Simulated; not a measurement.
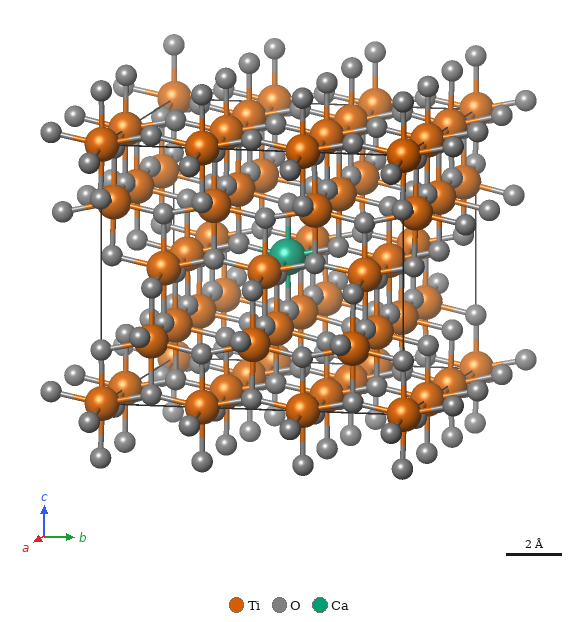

Fig. 1: The structure as given in the input (ball-and-stick view of the cell of the calculation, seen slightly off an axis; bonded neighbours outside the cell are drawn too). Near neighbours in the crystal (not all of them lie inside the picture): Ti has 6 O at 1.85 to 2.05 Å; O has 3 Ti at 1.85 to 2.05 Å; O has 1 Ca at 1.89 to 1.98 Å and 2 Ti at 1.88 to 2.00 Å; Ca has 6 O at 1.89 to 1.98 Å.

# Ti$_{35}$CaO$_{72}$: geometry relaxation (part 1 of 3)

System: Ti$_{35}$CaO$_{72}$ (defect cell, 108 atoms in the cell).
Method: DFT, PBEsol, PAW, plane waves.

**The input**
```yaml
crystal:
  lattice:
    - [11.311282, 0.000005, -0.000027]
    - [0.000005, 11.311282, -0.000027]
    - [-0.000023, -0.000023, 9.548388]
  atoms:
    - { symbol: Ti, position: [0.998235, 0.002508, 0.000859] }
    - { symbol: Ti, position: [0.999825, 0.334577, 0.001149] }
    - { symbol: Ti, position: [0.001330, 0.668087, 0.002434] }
    - { symbol: Ti, position: [0.334689, 0.995733, 0.996511] }
    - { symbol: Ti, position: [0.331913, 0.329424, 0.002001] }
    - { symbol: Ti, position: [0.332636, 0.667451, 0.998721] }
    - { symbol: Ti, position: [0.664971, 0.000161, 0.000435] }
    - { symbol: Ti, position: [0.663472, 0.335274, 0.002006] }
    - { symbol: Ti, position: [0.670143, 0.668226, 0.002308] }
    - { symbol: Ti, position: [0.001864, 0.166224, 0.248864] }
    - { symbol: Ti, position: [0.999292, 0.503057, 0.249035] }
    - { symbol: Ti, position: [0.000965, 0.832929, 0.248906] }
    - { symbol: Ti, position: [0.333010, 0.164231, 0.245097] }
    - { symbol: Ti, position: [0.329777, 0.500492, 0.255347] }
    - { symbol: Ti, position: [0.332478, 0.833370, 0.249347] }
    - { symbol: Ti, position: [0.664061, 0.164657, 0.250272] }
    - { symbol: Ti, position: [0.667180, 0.500955, 0.252707] }
    - { symbol: Ti, position: [0.669049, 0.832291, 0.252378] }
    - { symbol: Ti, position: [0.165416, 0.000056, 0.749358] }
    - { symbol: Ti, position: [0.166138, 0.330999, 0.746069] }
    - { symbol: Ti, position: [0.164225, 0.663620, 0.751618] }
    - { symbol: Ti, position: [0.501485, 0.998600, 0.750046] }
    - { symbol: Ti, position: [0.498000, 0.332575, 0.752006] }
    - { symbol: Ti, position: [0.502826, 0.669133, 0.749383] }
    - { symbol: Ti, position: [0.834230, 0.002048, 0.748958] }
    - { symbol: Ti, position: [0.835911, 0.333982, 0.749534] }
    - { symbol: Ti, position: [0.835614, 0.668723, 0.745609] }
    - { symbol: Ti, position: [0.169776, 0.168825, 0.499183] }
    - { symbol: Ti, position: [0.171321, 0.501819, 0.502942] }
    - { symbol: Ti, position: [0.167307, 0.835029, 0.503299] }
    - { symbol: Ti, position: [0.503227, 0.165912, 0.497154] }
    - { symbol: Ti, position: [0.499799, 0.834098, 0.499785] }
    - { symbol: Ti, position: [0.835369, 0.168117, 0.500953] }
    - { symbol: Ti, position: [0.833418, 0.501347, 0.501134] }
    - { symbol: Ti, position: [0.834539, 0.833859, 0.503709] }
    - { symbol: O, position: [0.000762, 0.000248, 0.207241] }
    - { symbol: O, position: [0.002208, 0.333862, 0.206824] }
    - { symbol: O, position: [0.997329, 0.665920, 0.207014] }
    - { symbol: O, position: [0.334421, 0.002411, 0.208711] }
    - { symbol: O, position: [0.334514, 0.330510, 0.209272] }
    - { symbol: O, position: [0.334059, 0.670008, 0.206164] }
    - { symbol: O, position: [0.664841, 0.001954, 0.207500] }
    - { symbol: O, position: [0.665866, 0.332378, 0.210122] }
    - { symbol: O, position: [0.666428, 0.667385, 0.207281] }
    - { symbol: O, position: [0.999945, 0.167740, 0.453988] }
    - { symbol: O, position: [0.999135, 0.500536, 0.457388] }
    - { symbol: O, position: [0.998888, 0.833959, 0.459277] }
    - { symbol: O, position: [0.333109, 0.165645, 0.455523] }
    - { symbol: O, position: [0.333557, 0.500662, 0.459649], spin: 0.286 }
    - { symbol: O, position: [0.334584, 0.834763, 0.457021] }
    - { symbol: O, position: [0.668059, 0.165952, 0.456005] }
    - { symbol: O, position: [0.667366, 0.500314, 0.459369], spin: 0.286 }
    - { symbol: O, position: [0.666634, 0.833389, 0.457699] }
    - { symbol: O, position: [0.004000, 0.166700, 0.042461] }
    - { symbol: O, position: [0.998524, 0.498413, 0.039711] }
    - { symbol: O, position: [0.000854, 0.834232, 0.039808] }
    - { symbol: O, position: [0.334446, 0.166847, 0.044389] }
    - { symbol: O, position: [0.331731, 0.498778, 0.041007] }
    - { symbol: O, position: [0.331911, 0.837075, 0.043340] }
    - { symbol: O, position: [0.667152, 0.166640, 0.040639] }
    - { symbol: O, position: [0.667826, 0.498750, 0.040186] }
    - { symbol: O, position: [0.667020, 0.832931, 0.043001] }
    - { symbol: O, position: [0.000158, 0.997622, 0.790453] }
    - { symbol: O, position: [0.998430, 0.333715, 0.790280] }
    - { symbol: O, position: [0.999624, 0.668058, 0.791002] }
    - { symbol: O, position: [0.331606, 0.001368, 0.795083] }
    - { symbol: O, position: [0.333499, 0.332559, 0.788947] }
    - { symbol: O, position: [0.336371, 0.666309, 0.788296] }
    - { symbol: O, position: [0.666571, 0.998206, 0.792248] }
    - { symbol: O, position: [0.665096, 0.333734, 0.795951] }
    - { symbol: O, position: [0.671708, 0.668780, 0.796779] }
    - { symbol: O, position: [0.165972, 0.166927, 0.292147] }
    - { symbol: O, position: [0.164547, 0.499987, 0.289524] }
    - { symbol: O, position: [0.167772, 0.832447, 0.290741] }
    - { symbol: O, position: [0.498052, 0.165301, 0.297133] }
    - { symbol: O, position: [0.502258, 0.500144, 0.292278], spin: 0.286 }
    - { symbol: O, position: [0.499205, 0.834289, 0.292719] }
    - { symbol: O, position: [0.835045, 0.167057, 0.289473] }
    - { symbol: O, position: [0.831270, 0.501075, 0.290277] }
    - { symbol: O, position: [0.833486, 0.835083, 0.292449] }
    - { symbol: O, position: [0.163830, 0.999739, 0.957527] }
    - { symbol: O, position: [0.168199, 0.332386, 0.958937] }
    - { symbol: O, position: [0.166627, 0.665593, 0.958377] }
    - { symbol: O, position: [0.500369, 0.996889, 0.959704] }
    - { symbol: O, position: [0.499654, 0.335226, 0.955967] }
    - { symbol: O, position: [0.498294, 0.667641, 0.955955] }
    - { symbol: O, position: [0.835475, 0.003276, 0.957908] }
    - { symbol: O, position: [0.833405, 0.336214, 0.956511] }
    - { symbol: O, position: [0.832518, 0.665129, 0.959220] }
    - { symbol: O, position: [0.162509, 0.998015, 0.544436] }
    - { symbol: O, position: [0.167666, 0.332552, 0.540829] }
    - { symbol: O, position: [0.166884, 0.665254, 0.541032] }
    - { symbol: O, position: [0.502844, 0.999170, 0.543543] }
    - { symbol: O, position: [0.495450, 0.334493, 0.542851], spin: 0.286 }
    - { symbol: O, position: [0.502505, 0.665680, 0.544351], spin: 0.286 }
    - { symbol: O, position: [0.834153, 0.996026, 0.541808] }
    - { symbol: O, position: [0.832421, 0.333558, 0.542845] }
    - { symbol: O, position: [0.830416, 0.667492, 0.539227] }
    - { symbol: O, position: [0.164634, 0.165571, 0.705535] }
    - { symbol: O, position: [0.164226, 0.501634, 0.711002] }
    - { symbol: O, position: [0.168842, 0.834152, 0.708643] }
    - { symbol: O, position: [0.501260, 0.165515, 0.706975] }
    - { symbol: O, position: [0.500538, 0.500652, 0.705505], spin: 0.286 }
    - { symbol: O, position: [0.495825, 0.833185, 0.706023] }
    - { symbol: O, position: [0.830833, 0.165953, 0.709933] }
    - { symbol: O, position: [0.831257, 0.502995, 0.707564] }
    - { symbol: O, position: [0.833964, 0.832478, 0.703652] }
    - { symbol: Ca, position: [0.501433, 0.497380, 0.499541], spin: 0.286 }
  symmetry: { detect: false }
kpoints:
  mp_grid: { grid: [1, 1, 1], shift: [0.25, 0.25, 0.25] }
hamiltonian:
  xc: pbesol
magnetization:
  spin_polarized: true
scf:
  occupations: { method: fermi_dirac, width: 0.01 }
relax:
  f_tol: 0.03
  max_steps: 80
  escape_saddle: false
  adjacent_minimum: "off"
output:
  forces: true
  eigenvalues: true
  populations: true
```

Launched with:
```bash
dft run in.yaml --threads 4 --pin off --max-ram 42750MiB --runs-dir r --events-out ev --progress --plain --backend cuda --devices 0, --max-vram 37GiB
```

**The program's output**
```
Pseudopotentials: kind: paw
Functional definition: PBEsol
  exchange = pbesol_x
  correlation = pbesol_c
Crystal: 108 atoms, lattice volume = 1221.669 Å³
Basis set: ecut = 420 eV, 23803 PW (Γ), exchange–correlation on 160×160×128 points (8 copies of the dense FFT grid, shifted against one another)
Bands: 541, of which v1, the nominal top of the filled ones, is band 431 counted from 1 (430 counted from 0)
Symmetry: 1 space group operations
k-points: 1
Non-local potential: Ti, projectors of the file, l = 0: 3, l = 1: 2, l = 2: 3, l = 3: 1
Non-local potential: O, projectors of the file, l = 0: 2, l = 1: 2, l = 2: 1
Non-local potential: Ca, projectors of the file, l = 0: 3, l = 1: 2, l = 2: 2
PAW form: soft (Blöchl's): semilocal exchange-correlation on the pseudo side does not see the compensation charge
PAW frozen core: Ti, regenerated for the run's functional, and the local potential with it (the file was generated under x = pbe(κ = 0.804, μ = 0.2195149727645171), c = pbe(β = 0.06672455060314922))
PAW frozen core: O, regenerated for the run's functional, and the local potential with it (the file was generated under x = pbe(κ = 0.804, μ = 0.2195149727645171), c = pbe(β = 0.06672455060314922))
PAW frozen core: Ca, regenerated for the run's functional, and the local potential with it (the file was generated under x = pbe(κ = 0.804, μ = 0.2195149727645171), c = pbe(β = 0.06672455060314922))
PAW one-centre angular grid: Ti, 590 points (default); XC on 64 Gauss nodes
PAW one-centre angular grid: O, 110 points (default); XC on 64 Gauss nodes
PAW one-centre angular grid: Ca, 110 points (default); XC on 64 Gauss nodes
Initial density: superposition of atomic densities (chi_scale 0.1, normalization cell, long waves kept (reshape's long-wave potential 0.09 eV rms))
Starting moments: Σ|m| = 2.002 μB on 7 of 108 sites
Initial wavefunctions: pseudopotential atomic-orbital guess
Functional: x = pbesol(κ = 0.804, μ = 0.12345679012345678), c = pbesol(β = 0.046)
SCF iter   1: F=—  HF=-128917.829105 eV  |F-HF|=—  |Δ(HF+E_count)|=         —  Δρ=3.28e-2 (↑2.80e-2 ↓3.28e-2)  dr2=6.82e1  dr2_m=3.57e-1  M=0.011 μB ∫|m|=0.449 μB  β_m=0.30  ethr=3.10e-3  ⟨swp⟩=4.0  Hψ=3852  notcnv=0  defer=41
preconditioner: auto → Resta (q_TF=auto, 2.574 Å⁻¹)  ε∞=7.5  [insulator: Δε(μ)=0.086 eV  Ē_g=10.026 eV  σ=0.010 eV  W_gap=0.97  n_scr=346 (ndim 8)  ℏωp=25.6 eV  f_vac=0.000  D(μ)=4.30/eV (n_scr^D=10)  ε∞_Penn≈7.5]
spin=Collinear: Resta preconditioning applied to the charge; magnetization (m = ρ↑ − ρ↓) channel mixes plain (no charge-response kernel on spin).
SCF iter   2: F=—  HF=-128910.509232 eV  |F-HF|=—  |Δ(HF+E_count)|=    7.32e0  Δρ=2.21e-2 (↑2.03e-2 ↓2.21e-2)  dr2=2.97e1  dr2_m=1.53e-1  M=0.634 μB ∫|m|=0.929 μB  β_m=0.30  ethr=3.10e-3  ⟨swp⟩=2.0  Hψ=1838  notcnv=0  defer=208
preconditioner: auto → Kerker (q_TF=auto, 2.574 Å⁻¹)  [metal: Δε(μ)=0.014 eV  Ē_g=9.790 eV  σ=0.010 eV  W_gap=0.33  n_scr=346 (ndim 8)  ℏωp=25.6 eV  f_vac=0.000  D(μ)=48.52/eV (n_scr^D=396)]
spin=Collinear: Kerker preconditioning applied to the charge; magnetization (m = ρ↑ − ρ↓) channel mixes plain (no charge-response kernel on spin).
SCF iter   3: F=—  HF=-128906.279564 eV  |F-HF|=—  |Δ(HF+E_count)|=    4.23e0  Δρ=1.60e-2 (↑1.24e-2 ↓1.60e-2)  dr2=1.03e1  dr2_m=2.27e-1  M=1.995 μB ∫|m|=2.100 μB  β_m=0.30  ethr=3.10e-3  ⟨swp⟩=3.0  Hψ=1680  notcnv=0  defer=208
SCF iter   4: F=—  HF=-128905.185162 eV  |F-HF|=—  |Δ(HF+E_count)|=    1.09e0  Δρ=9.90e-3 (↑8.27e-3 ↓9.90e-3)  dr2=4.99e0  dr2_m=1.15e-1  M=2.000 μB ∫|m|=2.153 μB  β_m=0.30  ethr=1.20e-3  ⟨swp⟩=2.0  Hψ=1258  notcnv=0  defer=200
SCF iter   5: F=—  HF=-128904.379350 eV  |F-HF|=—  |Δ(HF+E_count)|=   8.06e-1  Δρ=7.63e-3 (↑5.03e-3 ↓7.63e-3)  dr2=1.60e0  dr2_m=1.62e-1  M=2.000 μB ∫|m|=2.209 μB  β_m=0.30  ethr=5.79e-4  ⟨swp⟩=2.0  Hψ=1694  notcnv=0  defer=200
SCF iter   6: F=—  HF=-128904.369425 eV  |F-HF|=—  |Δ(HF+E_count)|=   9.92e-3  Δρ=4.16e-3 (↑3.68e-3 ↓4.16e-3)  dr2=8.53e-1  dr2_m=4.87e-2  M=2.000 μB ∫|m|=2.200 μB  β_m=0.30  ethr=1.85e-4  ⟨swp⟩=3.0  Hψ=912  notcnv=0  defer=200
SCF iter   7: F=—  HF=-128904.411788 eV  |F-HF|=—  |Δ(HF+E_count)|=   4.24e-2  Δρ=4.57e-3 (↑2.75e-3 ↓4.57e-3)  dr2=6.19e-1  dr2_m=7.40e-2  M=2.000 μB ∫|m|=2.258 μB  β_m=0.30  ethr=9.90e-5  ⟨swp⟩=3.0  Hψ=1339  notcnv=0  defer=200
SCF iter   8: F=—  HF=-128904.510650 eV  |F-HF|=—  |Δ(HF+E_count)|=   9.89e-2  Δρ=3.87e-3 (↑2.28e-3 ↓3.87e-3)  dr2=2.48e-1  dr2_m=2.87e-2  M=2.000 μB ∫|m|=2.263 μB  β_m=0.30  ethr=7.18e-5  ⟨swp⟩=5.5  Hψ=1713  notcnv=0  defer=200
SCF iter   9: F=—  HF=-128904.499060 eV  |F-HF|=—  |Δ(HF+E_count)|=   1.16e-2  Δρ=1.53e-3 (↑1.53e-3 ↓1.53e-3)  dr2=1.01e-1  dr2_m=1.34e-2  M=2.000 μB ∫|m|=2.281 μB  β_m=0.30  ethr=2.88e-5  ⟨swp⟩=2.0  Hψ=1547  notcnv=0  defer=208
SCF iter  10: F=—  HF=-128904.523200 eV  |F-HF|=—  |Δ(HF+E_count)|=   2.41e-2  Δρ=1.85e-3 (↑8.60e-4 ↓1.85e-3)  dr2=7.41e-2  dr2_m=1.36e-2  M=2.000 μB ∫|m|=2.300 μB  β_m=0.30  ethr=1.17e-5  ⟨swp⟩=4.0  Hψ=1682  notcnv=0  defer=208
SCF iter  11: F=—  HF=-128904.528431 eV  |F-HF|=—  |Δ(HF+E_count)|=   5.23e-3  Δρ=1.16e-3 (↑6.17e-4 ↓1.16e-3)  dr2=3.65e-2  dr2_m=5.62e-3  M=2.000 μB ∫|m|=2.308 μB  β_m=0.30  ethr=8.60e-6  ⟨swp⟩=2.0  Hψ=891  notcnv=0  defer=208
Mixer restart at iter 11: flushing history
spin-set hold released at iteration 11 (site moments contracting): the magnetisation degrees of freedom join the quasi-Newton model from the next iteration; the mixer history was flushed
SCF iter  12: F=—  HF=-128904.533429 eV  |F-HF|=—  |Δ(HF+E_count)|=   5.00e-3  Δρ=6.44e-4 (↑4.99e-4 ↓6.44e-4)  dr2=1.94e-2  dr2_m=2.10e-3  M=2.000 μB ∫|m|=2.316 μB  β_m=0.35  ethr=4.23e-6  ⟨swp⟩=2.0  Hψ=1090  notcnv=0  defer=208
preconditioner: auto → Resta (q_TF=auto, 2.574 Å⁻¹)  ε∞=7.8  [insulator: Δε(μ)=0.031 eV  Ē_g=9.812 eV  σ=0.010 eV  W_gap=0.64  n_scr=346 (ndim 8)  ℏωp=25.6 eV  f_vac=0.096  D(μ)=30.06/eV (n_scr^D=194)  ε∞_Penn≈7.8]
spin=Collinear: Resta preconditioning applied to the charge; magnetization (m = ρ↑ − ρ↓) channel mixes plain (no charge-response kernel on spin).
SCF iter  13: F=—  HF=-128904.517371 eV  |F-HF|=—  |Δ(HF+E_count)|=   1.61e-2  Δρ=7.57e-4 (↑3.56e-4 ↓7.57e-4)  dr2=1.77e-2  dr2_m=2.25e-3  M=2.000 μB ∫|m|=2.329 μB  β_m=0.28  ethr=2.25e-6  ⟨swp⟩=2.0  Hψ=1315  notcnv=0  defer=208
SCF iter  14: F=—  HF=-128904.517463 eV  |F-HF|=—  |Δ(HF+E_count)|=   9.15e-5  Δρ=3.82e-4 (↑1.76e-4 ↓3.82e-4)  dr2=5.39e-3  dr2_m=5.15e-4  M=2.000 μB ∫|m|=2.343 μB  β_m=0.44  ethr=2.06e-6  ⟨swp⟩=2.0  Hψ=1168  notcnv=0  defer=208
SCF iter  15: F=—  HF=-128904.517217 eV  |F-HF|=—  |Δ(HF+E_count)|=   2.46e-4  Δρ=3.99e-4 (↑1.17e-4 ↓3.99e-4)  dr2=2.35e-3  dr2_m=4.11e-4  M=2.000 μB ∫|m|=2.363 μB  β_m=0.42  ethr=6.26e-7  ⟨swp⟩=3.0  Hψ=1681  notcnv=0  defer=208
SCF iter  16: F=—  HF=-128904.517158 eV  |F-HF|=—  |Δ(HF+E_count)|=   5.92e-5  Δρ=2.52e-4 (↑5.23e-5 ↓2.52e-4)  dr2=7.52e-4  dr2_m=2.06e-4  M=2.000 μB ∫|m|=2.363 μB  β_m=0.52  ethr=2.72e-7  ⟨swp⟩=2.0  Hψ=1589  notcnv=0  defer=208
SCF iter  17: F=—  HF=-128904.517197 eV  |F-HF|=—  |Δ(HF+E_count)|=   3.93e-5  Δρ=1.37e-4 (↑3.86e-5 ↓1.37e-4)  dr2=3.34e-4  dr2_m=5.48e-5  M=2.000 μB ∫|m|=2.363 μB  β_m=0.60  ethr=8.72e-8  ⟨swp⟩=2.0  Hψ=1169  notcnv=0  defer=208
SCF iter  18: F=—  HF=-128904.517213 eV  |F-HF|=—  |Δ(HF+E_count)|=   1.59e-5  Δρ=7.33e-5 (↑2.43e-5 ↓7.33e-5)  dr2=1.40e-4  dr2_m=1.05e-5  M=2.000 μB ∫|m|=2.364 μB  β_m=0.52  ethr=3.87e-8  ⟨swp⟩=2.0  Hψ=1453  notcnv=0  defer=208
SCF iter  19: F=—  HF=-128904.517211 eV  |F-HF|=—  |Δ(HF+E_count)|=   2.41e-6  Δρ=4.47e-5 (↑1.13e-5 ↓4.47e-5)  dr2=2.53e-5  dr2_m=4.93e-6  M=2.000 μB ∫|m|=2.364 μB  β_m=0.54  ethr=1.62e-8  ⟨swp⟩=2.0  Hψ=1453  notcnv=0  defer=208
SCF iter  20: F=—  HF=-128904.517213 eV  |F-HF|=—  |Δ(HF+E_count)|=   2.61e-6  Δρ=4.00e-5 (↑7.18e-6 ↓4.00e-5)  dr2=2.02e-5  dr2_m=4.22e-6  M=2.000 μB ∫|m|=2.365 μB  β_m=0.65  ethr=2.61e-9  ⟨swp⟩=10.0  Hψ=4388  notcnv=0
relax step   1: F+E_penalty+E_count = -128904.51721378 eV  Δ(F+E_penalty+E_count) = +0.000e0 eV  max|allowed force component| = 5.908e0 eV/Å  Δτ_max = 0.0000 Å  (22 SCF iters, dr2 threshold 2.25e-5 eV, accepted)
Initial density: handed on by an earlier stage of this run
Starting moments: Σ|m| = 2.002 μB on 7 of 108 sites; this step starts from the density that it was given
Initial wavefunctions: those handed on with the density
preconditioner: auto → Kerker (q_TF=auto, 2.574 Å⁻¹)  [metal: Δε(μ)=0.010 eV  Ē_g=9.844 eV  σ=0.010 eV  W_gap=0.25  n_scr=346 (ndim 8)  ℏωp=25.6 eV  f_vac=0.096  D(μ)=51.39/eV (n_scr^D=420)]
spin=Collinear: Kerker preconditioning applied to the charge; magnetization (m = ρ↑ − ρ↓) channel mixes plain (no charge-response kernel on spin).
relax step   2: F+E_penalty+E_count = -128907.40486968 eV  Δ(F+E_penalty+E_count) = -2.888e0 eV  max|allowed force component| = 2.584e0 eV/Å  Δτ_max = 0.1465 Å  (17 SCF iters, dr2 threshold 1.00e-4 eV, accepted)
preconditioner: auto → Kerker (q_TF=auto, 2.574 Å⁻¹)  [metal: Δε(μ)=0.012 eV  Ē_g=9.884 eV  σ=0.010 eV  W_gap=0.29  n_scr=346 (ndim 8)  ℏωp=25.6 eV  f_vac=0.095  D(μ)=45.92/eV (n_scr^D=362)]
spin=Collinear: Kerker preconditioning applied to the charge; magnetization (m = ρ↑ − ρ↓) channel mixes plain (no charge-response kernel on spin).
preconditioner: auto → Resta (q_TF=auto, 2.574 Å⁻¹)  ε∞=7.7  [insulator: Δε(μ)=0.026 eV  Ē_g=9.888 eV  σ=0.010 eV  W_gap=0.57  n_scr=346 (ndim 8)  ℏωp=25.6 eV  f_vac=0.095  D(μ)=34.25/eV (n_scr^D=230)  ε∞_Penn≈7.7]
spin=Collinear: Resta preconditioning applied to the charge; magnetization (m = ρ↑ − ρ↓) channel mixes plain (no charge-response kernel on spin).
relax step   3: F+E_penalty+E_count = -128908.55724426 eV  Δ(F+E_penalty+E_count) = -1.152e0 eV  max|allowed force component| = 6.567e-1 eV/Å  Δτ_max = 0.2000 Å  (16 SCF iters, dr2 threshold 1.00e-4 eV, accepted)
preconditioner: auto → Resta (q_TF=auto, 2.574 Å⁻¹)  ε∞=7.7  [insulator: Δε(μ)=0.090 eV  Ē_g=9.876 eV  σ=0.010 eV  W_gap=0.98  n_scr=346 (ndim 8)  ℏωp=25.6 eV  f_vac=0.095  D(μ)=2.98/eV (n_scr^D=6)  ε∞_Penn≈7.7]
spin=Collinear: Resta preconditioning applied to the charge; magnetization (m = ρ↑ − ρ↓) channel mixes plain (no charge-response kernel on spin).
relax step   4: F+E_penalty+E_count = -128908.63672496 eV  Δ(F+E_penalty+E_count) = -7.948e-2 eV  max|allowed force component| = 2.748e-1 eV/Å  Δτ_max = 0.0687 Å  (11 SCF iters, dr2 threshold 2.79e-5 eV, accepted)
preconditioner: auto → Resta (q_TF=auto, 2.574 Å⁻¹)  ε∞=7.7  [insulator: Δε(μ)=0.075 eV  Ē_g=9.875 eV  σ=0.010 eV  W_gap=0.95  n_scr=346 (ndim 8)  ℏωp=25.6 eV  f_vac=0.095  D(μ)=6.14/eV (n_scr^D=18)  ε∞_Penn≈7.7]
spin=Collinear: Resta preconditioning applied to the charge; magnetization (m = ρ↑ − ρ↓) channel mixes plain (no charge-response kernel on spin).
relax step   5: F+E_penalty+E_count = -128908.65879466 eV  Δ(F+E_penalty+E_count) = -2.207e-2 eV  max|allowed force component| = 1.144e-1 eV/Å  Δτ_max = 0.0201 Å  (11 SCF iters, dr2 threshold 4.88e-6 eV, accepted)
preconditioner: auto → Resta (q_TF=auto, 2.574 Å⁻¹)  ε∞=7.7  [insulator: Δε(μ)=0.080 eV  Ē_g=9.876 eV  σ=0.010 eV  W_gap=0.96  n_scr=346 (ndim 8)  ℏωp=25.6 eV  f_vac=0.095  D(μ)=4.33/eV (n_scr^D=10)  ε∞_Penn≈7.7]
spin=Collinear: Resta preconditioning applied to the charge; magnetization (m = ρ↑ − ρ↓) channel mixes plain (no charge-response kernel on spin).
```
